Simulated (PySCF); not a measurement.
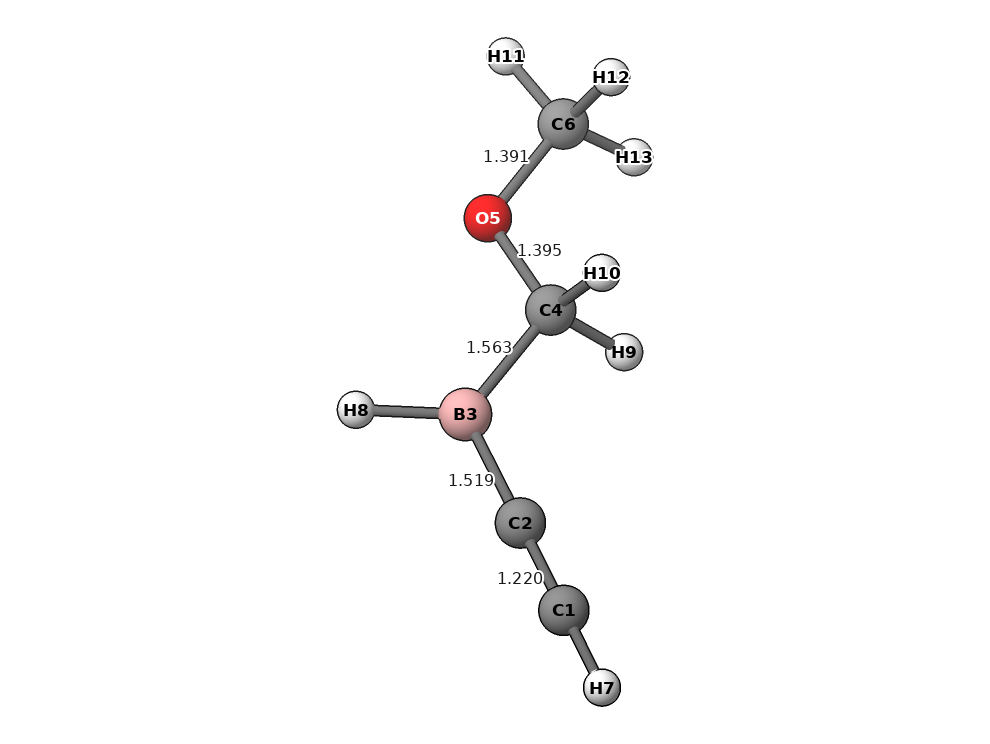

The numbers beside the sticks are distances in Å. Sticks don't show bond order. Computed geometry: PBE0-D3(BJ)/def2-SVP optimisation. No frequency run is at hand to confirm it as a minimum.

Which of the marked bonds are single, double, triple or aromatic?

C1–C2 triple; C2–B3 single; B3–C4 single; C4–O5 single; O5–C6 single.

Write the SMILES.

C#CBCOC

Timing: the PBE0-D3(BJ)/def2-SVP geometry optimisation behind this (13 atoms in its input) took 30 s of wall time on one thread of Arm Neoverse V1, with a peak memory of 0.5 GiB. The host was shared, so the time is rough.
